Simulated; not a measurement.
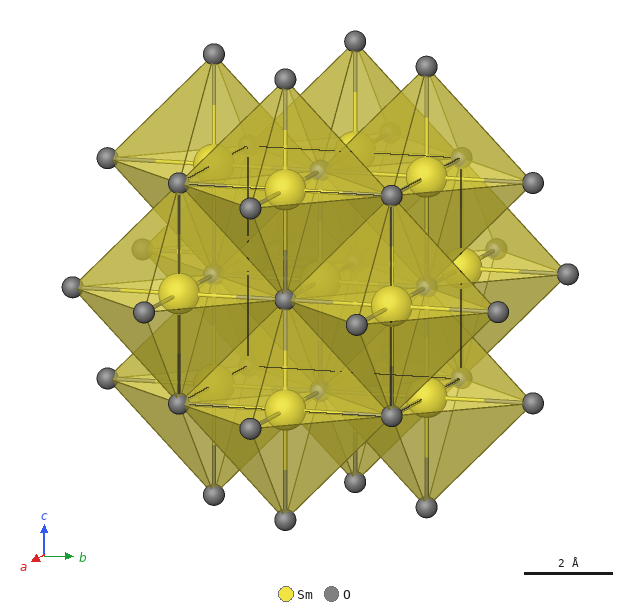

The image is a polyhedral drawing of a crystal, viewed slightly off an axis. Lines trace the edges of the conventional unit cell. Some atoms of the next cells are drawn as well.

The composition is SmO.

What structure family is shown?

Rock salt (NaCl type).

Describe the environment of the Sm atoms.

Six O in an octahedral arrangement at about 2.6 Å.

What extended units do the bonds make?

The bonds build a three-dimensional framework.

How do the coordination polyhedra connect to each other, and what are they?

The polyhedra are SmO6 octahedra; they share corners and edges.

The structure comes from a structure type known for this compound. The cell was then strained or its atoms displaced on purpose. It went into a calculation with the program.

Cost: the PBE+U single point behind this (2 atoms in its input) took 9 s of wall time on 2 threads of Arm Neoverse V2, with a peak memory of 0.43 GiB. The host was shared, so the time is rough. The program was a development build.
